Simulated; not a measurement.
Si$_{2}$H$_{7}$F: molecular dynamics (part 1 of 3)

- system: Si$_{2}$H$_{7}$F
- method: RKS PBE-D4/def2-SVP

It belongs to a series of runs on one base structure; here: dynamics from the highest image of the converged band. Figures and captions count atoms from 1; the log counts them from 0 in places.

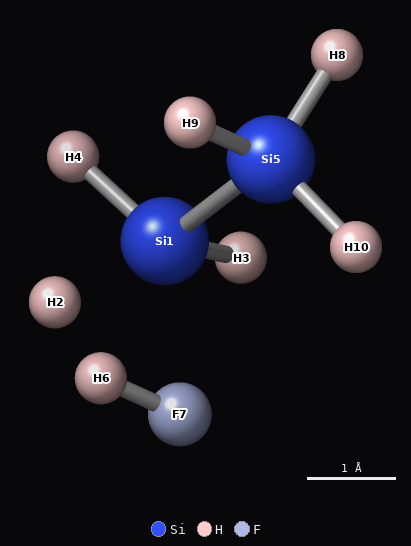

Figure 1. The structure as given in the input (ball-and-stick view, seen at a tilt; atoms are numbered from 1 in the order of the input).

Summary

| quantity | value |
| --- | --- |
| outcome | finished |
| mean temperature over the second half | 1085 K |
| trajectory | 200 steps, 100 fs |
| ensemble | nve |
| temperature in the input | 300.0 K |
| time step | 0.5 fs |
| potential energy (last step) | −18566.8791 eV |
| mean-field energy (last step) | −18566.7487 eV |
| largest force (length of the vector) (last step) | 1.446 eV/Å |
| hardware | 2 threads of AMD EPYC (Zen 4), 16 GiB of memory available, shared host |
| wall time | 2.3 min (CPU time 4.3 min) |
| peak memory | 0.13 GiB |

Remarks

So short a trajectory is not equilibrated.

Input file
```yaml
crystal:
  periodic: [false, false, false]
  atoms:
    - { symbol: Si, position_ang: [-0.861375, -0.144792, -0.274951] }
    - { symbol: H, position_ang: [-0.270312, -1.766352, -0.318808] }
    - { symbol: H, position_ang: [-1.613194, 0.908469, -1.052467] }
    - { symbol: H, position_ang: [-1.908392, -0.663073, 0.686293] }
    - { symbol: Si, position_ang: [0.937702, 0.799799, 0.898867] }
    - { symbol: H, position_ang: [-0.082161, -1.505133, -1.31315] }
    - { symbol: F, position_ang: [-0.184404, -0.661859, -2.08745] }
    - { symbol: H, position_ang: [0.455318, 2.006639, 1.65908] }
    - { symbol: H, position_ang: [1.513508, -0.199946, 1.865149] }
    - { symbol: H, position_ang: [2.013413, 1.226351, -0.062663] }
basis:
  gaussian: { orbitals: def2-SVP }
hamiltonian:
  xc: pbe
  dispersion: d4
md:
  timestep: 0.5
  n_steps: 200
  ensemble: nve
  temperature: 300.0
  initial_velocities: maxwell_boltzmann
  seed: 4040
```

Command:
```bash
dft run input.yaml --threads 2 --pin off --max-ram 3072MiB --backend cpu --events-out ev --progress --plain --runs-dir out
```

Output
```
Engine: dft, x86_64-unknown-linux-gnu
Functional definition: PBE
  parameter kappa = 0.804
  parameter beta = 0.06672455060314922
  exchange = pbe_x(kappa = kappa, mu = beta*pi^2/3)
  correlation = pbe_c(beta = beta)
946 factors; their error is unknown
mean field evaluation 1: about -18564.4373 eV, gradient 2.7e1 eV
mean field evaluation 2: about -18561.4965 eV, gradient 5.4e1 eV
mean field evaluation 4: about -18566.0392 eV, gradient 1.5e0 eV
mean field evaluation 8: about -18565.9692 eV, gradient 5.0e-2 eV
mean field -18565.96920794 eV, -682.2867839258 hartree, gradient 7.4e-5 eV, S^2 0.000000; 0 other end points of the search recorded, 0 dependent functions left out
the calculation of the forces begins
reference -18565.96924295 eV, -682.2867852126 hartree; 22, 22 occupied and 63, 63 virtual orbitals, 946 factors
md step     0: t =     0.00 fs  T =   300.0 K  F+E_penalty+E_count = -18566.14327018 eV  E_kin = 0.310224 eV  conserved = -18565.83304618 eV  (24 SCF iters)
these checks for a lower state are left out or cut short: starts, cluster_reference, orbital_swaps, neighbouring_geometries, increment
946 factors; their error is unknown
mean field evaluation 16: about -18566.0407 eV, gradient 9.3e-1 eV
mean field -18565.96577679 eV, -682.2866578333 hartree, gradient 1.2e-5 eV, S^2 0.000000; 0 other end points of the search recorded, 0 dependent functions left out
the calculation of the forces begins
reference -18565.96581188 eV, -682.2866591231 hartree; 22, 22 occupied and 63, 63 virtual orbitals, 946 factors
md step     1: t =     0.50 fs  T =   296.8 K  F+E_penalty+E_count = -18566.13997019 eV  E_kin = 0.306954 eV  conserved = -18565.83301660 eV  (28 SCF iters)
[... from here on the SCF iterations and repeated set-up lines of each step are left out, up to the last step ...]
md step     2: t =     1.00 fs  T =   287.7 K  F+E_penalty+E_count = -18566.13051607 eV  E_kin = 0.297554 eV  conserved = -18565.83296192 eV  (28 SCF iters)
md step     3: t =     1.50 fs  T =   273.5 K  F+E_penalty+E_count = -18566.11572700 eV  E_kin = 0.282838 eV  conserved = -18565.83288902 eV  (28 SCF iters)
md step     4: t =     2.00 fs  T =   255.2 K  F+E_penalty+E_count = -18566.09671525 eV  E_kin = 0.263909 eV  conserved = -18565.83280605 eV  (29 SCF iters)
md step     5: t =     2.50 fs  T =   234.1 K  F+E_penalty+E_count = -18566.07476338 eV  E_kin = 0.242043 eV  conserved = -18565.83272058 eV  (29 SCF iters)
md step     6: t =     3.00 fs  T =   211.4 K  F+E_penalty+E_count = -18566.05120495 eV  E_kin = 0.218566 eV  conserved = -18565.83263879 eV  (29 SCF iters)
md step     7: t =     3.50 fs  T =   188.3 K  F+E_penalty+E_count = -18566.02731809 eV  E_kin = 0.194751 eV  conserved = -18565.83256693 eV  (29 SCF iters)
md step     8: t =     4.00 fs  T =   166.1 K  F+E_penalty+E_count = -18566.00423261 eV  E_kin = 0.171724 eV  conserved = -18565.83250890 eV  (29 SCF iters)
md step     9: t =     4.50 fs  T =   145.4 K  F+E_penalty+E_count = -18565.98286264 eV  E_kin = 0.150395 eV  conserved = -18565.83246748 eV  (29 SCF iters)
md step    10: t =     5.00 fs  T =   127.1 K  F+E_penalty+E_count = -18565.96386253 eV  E_kin = 0.131419 eV  conserved = -18565.83244357 eV  (29 SCF iters)
md step    11: t =     5.50 fs  T =   111.4 K  F+E_penalty+E_count = -18565.94761107 eV  E_kin = 0.115175 eV  conserved = -18565.83243643 eV  (29 SCF iters)
md step    12: t =     6.00 fs  T =    98.4 K  F+E_penalty+E_count = -18565.93422349 eV  E_kin = 0.101780 eV  conserved = -18565.83244398 eV  (30 SCF iters)
md step    13: t =     6.50 fs  T =    88.1 K  F+E_penalty+E_count = -18565.92358882 eV  E_kin = 0.091127 eV  conserved = -18565.83246170 eV  (30 SCF iters)
md step    14: t =     7.00 fs  T =    80.2 K  F+E_penalty+E_count = -18565.91543474 eV  E_kin = 0.082949 eV  conserved = -18565.83248541 eV  (30 SCF iters)
md step    15: t =     7.50 fs  T =    74.4 K  F+E_penalty+E_count = -18565.90940487 eV  E_kin = 0.076897 eV  conserved = -18565.83250832 eV  (30 SCF iters)
md step    16: t =     8.00 fs  T =    70.2 K  F+E_penalty+E_count = -18565.90515274 eV  E_kin = 0.072627 eV  conserved = -18565.83252537 eV  (26 SCF iters)
md step    17: t =     8.50 fs  T =    67.6 K  F+E_penalty+E_count = -18565.90242588 eV  E_kin = 0.069895 eV  conserved = -18565.83253065 eV  (30 SCF iters)
md step    18: t =     9.00 fs  T =    66.4 K  F+E_penalty+E_count = -18565.90114162 eV  E_kin = 0.068618 eV  conserved = -18565.83252377 eV  (30 SCF iters)
md step    19: t =     9.50 fs  T =    66.6 K  F+E_penalty+E_count = -18565.90141862 eV  E_kin = 0.068914 eV  conserved = -18565.83250478 eV  (30 SCF iters)
md step    20: t =    10.00 fs  T =    68.8 K  F+E_penalty+E_count = -18565.90357126 eV  E_kin = 0.071095 eV  conserved = -18565.83247676 eV  (29 SCF iters)
md step    21: t =    10.50 fs  T =    73.1 K  F+E_penalty+E_count = -18565.90805226 eV  E_kin = 0.075606 eV  conserved = -18565.83244636 eV  (29 SCF iters)
md step    22: t =    11.00 fs  T =    80.2 K  F+E_penalty+E_count = -18565.91534934 eV  E_kin = 0.082928 eV  conserved = -18565.83242141 eV  (29 SCF iters)
md step    23: t =    11.50 fs  T =    90.4 K  F+E_penalty+E_count = -18565.92585871 eV  E_kin = 0.093448 eV  conserved = -18565.83241023 eV  (28 SCF iters)
md step    24: t =    12.00 fs  T =   103.8 K  F+E_penalty+E_count = -18565.93975880 eV  E_kin = 0.107340 eV  conserved = -18565.83241891 eV  (28 SCF iters)
md step    25: t =    12.50 fs  T =   120.4 K  F+E_penalty+E_count = -18565.95691721 eV  E_kin = 0.124467 eV  conserved = -18565.83245023 eV  (28 SCF iters)
md step    26: t =    13.00 fs  T =   139.6 K  F+E_penalty+E_count = -18565.97685145 eV  E_kin = 0.144349 eV  conserved = -18565.83250199 eV  (28 SCF iters)
md step    27: t =    13.50 fs  T =   160.7 K  F+E_penalty+E_count = -18565.99875775 eV  E_kin = 0.166189 eV  conserved = -18565.83256906 eV  (28 SCF iters)
md step    28: t =    14.00 fs  T =   182.7 K  F+E_penalty+E_count = -18566.02159570 eV  E_kin = 0.188952 eV  conserved = -18565.83264337 eV  (28 SCF iters)
md step    29: t =    14.50 fs  T =   204.5 K  F+E_penalty+E_count = -18566.04421342 eV  E_kin = 0.211497 eV  conserved = -18565.83271611 eV  (28 SCF iters)
md step    30: t =    15.00 fs  T =   225.0 K  F+E_penalty+E_count = -18566.06548414 eV  E_kin = 0.232704 eV  conserved = -18565.83277966 eV  (28 SCF iters)
md step    31: t =    15.50 fs  T =   243.3 K  F+E_penalty+E_count = -18566.08442723 eV  E_kin = 0.251599 eV  conserved = -18565.83282814 eV  (28 SCF iters)
md step    32: t =    16.00 fs  T =   258.6 K  F+E_penalty+E_count = -18566.10029851 eV  E_kin = 0.267439 eV  conserved = -18565.83285990 eV  (28 SCF iters)
md step    33: t =    16.50 fs  T =   270.5 K  F+E_penalty+E_count = -18566.11263228 eV  E_kin = 0.279759 eV  conserved = -18565.83287288 eV  (28 SCF iters)
md step    34: t =    17.00 fs  T =   278.9 K  F+E_penalty+E_count = -18566.12125256 eV  E_kin = 0.288384 eV  conserved = -18565.83286903 eV  (28 SCF iters)
md step    35: t =    17.50 fs  T =   283.7 K  F+E_penalty+E_count = -18566.12624512 eV  E_kin = 0.293394 eV  conserved = -18565.83285154 eV  (25 SCF iters)
md step    36: t =    18.00 fs  T =   285.4 K  F+E_penalty+E_count = -18566.12791069 eV  E_kin = 0.295087 eV  conserved = -18565.83282362 eV  (28 SCF iters)
md step    37: t =    18.50 fs  T =   284.2 K  F+E_penalty+E_count = -18566.12671009 eV  E_kin = 0.293921 eV  conserved = -18565.83278925 eV  (28 SCF iters)
md step    38: t =    19.00 fs  T =   280.9 K  F+E_penalty+E_count = -18566.12320559 eV  E_kin = 0.290454 eV  conserved = -18565.83275146 eV  (28 SCF iters)
md step    39: t =    19.50 fs  T =   275.9 K  F+E_penalty+E_count = -18566.11800921 eV  E_kin = 0.285296 eV  conserved = -18565.83271302 eV  (28 SCF iters)
md step    40: t =    20.00 fs  T =   269.9 K  F+E_penalty+E_count = -18566.11173699 eV  E_kin = 0.279061 eV  conserved = -18565.83267631 eV  (28 SCF iters)
md step    41: t =    20.50 fs  T =   263.4 K  F+E_penalty+E_count = -18566.10497098 eV  E_kin = 0.272328 eV  conserved = -18565.83264347 eV  (28 SCF iters)
md step    42: t =    21.00 fs  T =   256.9 K  F+E_penalty+E_count = -18566.09822712 eV  E_kin = 0.265611 eV  conserved = -18565.83261644 eV  (28 SCF iters)
md step    43: t =    21.50 fs  T =   250.8 K  F+E_penalty+E_count = -18566.09192820 eV  E_kin = 0.259331 eV  conserved = -18565.83259752 eV  (28 SCF iters)
md step    44: t =    22.00 fs  T =   245.4 K  F+E_penalty+E_count = -18566.08637774 eV  E_kin = 0.253790 eV  conserved = -18565.83258745 eV  (28 SCF iters)
md step    45: t =    22.50 fs  T =   240.9 K  F+E_penalty+E_count = -18566.08174397 eV  E_kin = 0.249156 eV  conserved = -18565.83258793 eV  (28 SCF iters)
md step    46: t =    23.00 fs  T =   237.4 K  F+E_penalty+E_count = -18566.07804948 eV  E_kin = 0.245451 eV  conserved = -18565.83259809 eV  (28 SCF iters)
md step    47: t =    23.50 fs  T =   234.6 K  F+E_penalty+E_count = -18566.07519061 eV  E_kin = 0.242575 eV  conserved = -18565.83261595 eV  (28 SCF iters)
md step    48: t =    24.00 fs  T =   232.4 K  F+E_penalty+E_count = -18566.07299208 eV  E_kin = 0.240360 eV  conserved = -18565.83263234 eV  (28 SCF iters)
md step    49: t =    24.50 fs  T =   230.8 K  F+E_penalty+E_count = -18566.07133407 eV  E_kin = 0.238697 eV  conserved = -18565.83263720 eV  (28 SCF iters)
md step    50: t =    25.00 fs  T =   229.9 K  F+E_penalty+E_count = -18566.07032857 eV  E_kin = 0.237713 eV  conserved = -18565.83261514 eV  (28 SCF iters)
md step    51: t =    25.50 fs  T =   230.1 K  F+E_penalty+E_count = -18566.07052930 eV  E_kin = 0.237974 eV  conserved = -18565.83255507 eV  (28 SCF iters)
md step    52: t =    26.00 fs  T =   232.7 K  F+E_penalty+E_count = -18566.07306366 eV  E_kin = 0.240602 eV  conserved = -18565.83246120 eV  (28 SCF iters)
md step    53: t =    26.50 fs  T =   239.0 K  F+E_penalty+E_count = -18566.07954151 eV  E_kin = 0.247184 eV  conserved = -18565.83235747 eV  (26 SCF iters)
md step    54: t =    27.00 fs  T =   250.8 K  F+E_penalty+E_count = -18566.09165125 eV  E_kin = 0.259365 eV  conserved = -18565.83228659 eV  (28 SCF iters)
md step    55: t =    27.50 fs  T =   269.0 K  F+E_penalty+E_count = -18566.11050588 eV  E_kin = 0.278216 eV  conserved = -18565.83228956 eV  (28 SCF iters)
md step    56: t =    28.00 fs  T =   293.7 K  F+E_penalty+E_count = -18566.13603917 eV  E_kin = 0.303659 eV  conserved = -18565.83237992 eV  (28 SCF iters)
md step    57: t =    28.50 fs  T =   323.3 K  F+E_penalty+E_count = -18566.16682413 eV  E_kin = 0.334292 eV  conserved = -18565.83253185 eV  (28 SCF iters)
md step    58: t =    29.00 fs  T =   355.7 K  F+E_penalty+E_count = -18566.20048269 eV  E_kin = 0.367790 eV  conserved = -18565.83269311 eV  (28 SCF iters, 3 dispersion substeps)
md step    59: t =    29.50 fs  T =   388.4 K  F+E_penalty+E_count = -18566.23449264 eV  E_kin = 0.401681 eV  conserved = -18565.83281169 eV  (28 SCF iters, 3 dispersion substeps)
md step    60: t =    30.00 fs  T =   419.8 K  F+E_penalty+E_count = -18566.26698297 eV  E_kin = 0.434123 eV  conserved = -18565.83286035 eV  (28 SCF iters, 3 dispersion substeps)
md step    61: t =    30.50 fs  T =   449.0 K  F+E_penalty+E_count = -18566.29716646 eV  E_kin = 0.464325 eV  conserved = -18565.83284137 eV  (28 SCF iters, 3 dispersion substeps)
md step    62: t =    31.00 fs  T =   476.3 K  F+E_penalty+E_count = -18566.32531535 eV  E_kin = 0.492536 eV  conserved = -18565.83277888 eV  (28 SCF iters, 3 dispersion substeps)
md step    63: t =    31.50 fs  T =   502.6 K  F+E_penalty+E_count = -18566.35239060 eV  E_kin = 0.519684 eV  conserved = -18565.83270680 eV  (28 SCF iters, 3 dispersion substeps)
md step    64: t =    32.00 fs  T =   528.8 K  F+E_penalty+E_count = -18566.37951208 eV  E_kin = 0.546855 eV  conserved = -18565.83265733 eV  (28 SCF iters, 3 dispersion substeps)
md step    65: t =    32.50 fs  T =   555.8 K  F+E_penalty+E_count = -18566.40743910 eV  E_kin = 0.574783 eV  conserved = -18565.83265574 eV  (28 SCF iters, 3 dispersion substeps)
md step    66: t =    33.00 fs  T =   583.6 K  F+E_penalty+E_count = -18566.43617162 eV  E_kin = 0.603458 eV  conserved = -18565.83271352 eV  (26 SCF iters, 3 dispersion substeps)
md step    67: t =    33.50 fs  T =   611.1 K  F+E_penalty+E_count = -18566.46477101 eV  E_kin = 0.631947 eV  conserved = -18565.83282412 eV  (27 SCF iters, 3 dispersion substeps)
md step    68: t =    34.00 fs  T =   636.8 K  F+E_penalty+E_count = -18566.49148918 eV  E_kin = 0.658534 eV  conserved = -18565.83295525 eV  (27 SCF iters, 3 dispersion substeps)
md step    69: t =    34.50 fs  T =   658.8 K  F+E_penalty+E_count = -18566.51429485 eV  E_kin = 0.681245 eV  conserved = -18565.83305003 eV  (26 SCF iters, 3 dispersion substeps)
md step    70: t =    35.00 fs  T =   675.7 K  F+E_penalty+E_count = -18566.53177087 eV  E_kin = 0.698729 eV  conserved = -18565.83304156 eV  (27 SCF iters, 3 dispersion substeps)
md step    71: t =    35.50 fs  T =   687.8 K  F+E_penalty+E_count = -18566.54411283 eV  E_kin = 0.711219 eV  conserved = -18565.83289349 eV  (27 SCF iters, 3 dispersion substeps)
md step    72: t =    36.00 fs  T =   697.2 K  F+E_penalty+E_count = -18566.55362153 eV  E_kin = 0.720975 eV  conserved = -18565.83264628 eV  (25 SCF iters, 3 dispersion substeps)
md step    73: t =    36.50 fs  T =   707.5 K  F+E_penalty+E_count = -18566.56403360 eV  E_kin = 0.731609 eV  conserved = -18565.83242419 eV  (27 SCF iters, 3 dispersion substeps)
md step    74: t =    37.00 fs  T =   721.7 K  F+E_penalty+E_count = -18566.57866012 eV  E_kin = 0.746298 eV  conserved = -18565.83236198 eV  (27 SCF iters, 3 dispersion substeps)
md step    75: t =    37.50 fs  T =   740.7 K  F+E_penalty+E_count = -18566.59841663 eV  E_kin = 0.765918 eV  conserved = -18565.83249881 eV  (27 SCF iters, 3 dispersion substeps)
md step    76: t =    38.00 fs  T =   762.5 K  F+E_penalty+E_count = -18566.62127020 eV  E_kin = 0.788528 eV  conserved = -18565.83274183 eV  (27 SCF iters, 3 dispersion substeps)
md step    77: t =    38.50 fs  T =   783.9 K  F+E_penalty+E_count = -18566.64360759 eV  E_kin = 0.810665 eV  conserved = -18565.83294248 eV  (27 SCF iters, 3 dispersion substeps)
md step    78: t =    39.00 fs  T =   802.1 K  F+E_penalty+E_count = -18566.66244149 eV  E_kin = 0.829439 eV  conserved = -18565.83300289 eV  (26 SCF iters, 3 dispersion substeps)
md step    79: t =    39.50 fs  T =   816.2 K  F+E_penalty+E_count = -18566.67690307 eV  E_kin = 0.843984 eV  conserved = -18565.83291942 eV  (26 SCF iters, 3 dispersion substeps)
md step    80: t =    40.00 fs  T =   827.4 K  F+E_penalty+E_count = -18566.68833456 eV  E_kin = 0.855578 eV  conserved = -18565.83275666 eV  (27 SCF iters, 3 dispersion substeps)
md step    81: t =    40.50 fs  T =   838.2 K  F+E_penalty+E_count = -18566.69933164 eV  E_kin = 0.866735 eV  conserved = -18565.83259614 eV  (27 SCF iters, 3 dispersion substeps)
md step    82: t =    41.00 fs  T =   851.0 K  F+E_penalty+E_count = -18566.71246997 eV  E_kin = 0.879968 eV  conserved = -18565.83250213 eV  (27 SCF iters, 3 dispersion substeps)
md step    83: t =    41.50 fs  T =   867.2 K  F+E_penalty+E_count = -18566.72926071 eV  E_kin = 0.896751 eV  conserved = -18565.83250927 eV  (27 SCF iters, 3 dispersion substeps)
md step    84: t =    42.00 fs  T =   886.7 K  F+E_penalty+E_count = -18566.74958273 eV  E_kin = 0.916964 eV  conserved = -18565.83261854 eV  (27 SCF iters, 3 dispersion substeps)
md step    85: t =    42.50 fs  T =   907.9 K  F+E_penalty+E_count = -18566.77167895 eV  E_kin = 0.938885 eV  conserved = -18565.83279350 eV  (27 SCF iters, 3 dispersion substeps)
md step    86: t =    43.00 fs  T =   928.2 K  F+E_penalty+E_count = -18566.79275893 eV  E_kin = 0.959797 eV  conserved = -18565.83296150 eV  (27 SCF iters, 3 dispersion substeps)
md step    87: t =    43.50 fs  T =   944.9 K  F+E_penalty+E_count = -18566.81016684 eV  E_kin = 0.977138 eV  conserved = -18565.83302896 eV  (26 SCF iters, 3 dispersion substeps)
md step    88: t =    44.00 fs  T =   957.3 K  F+E_penalty+E_count = -18566.82282858 eV  E_kin = 0.989901 eV  conserved = -18565.83292793 eV  (26 SCF iters, 3 dispersion substeps)
```
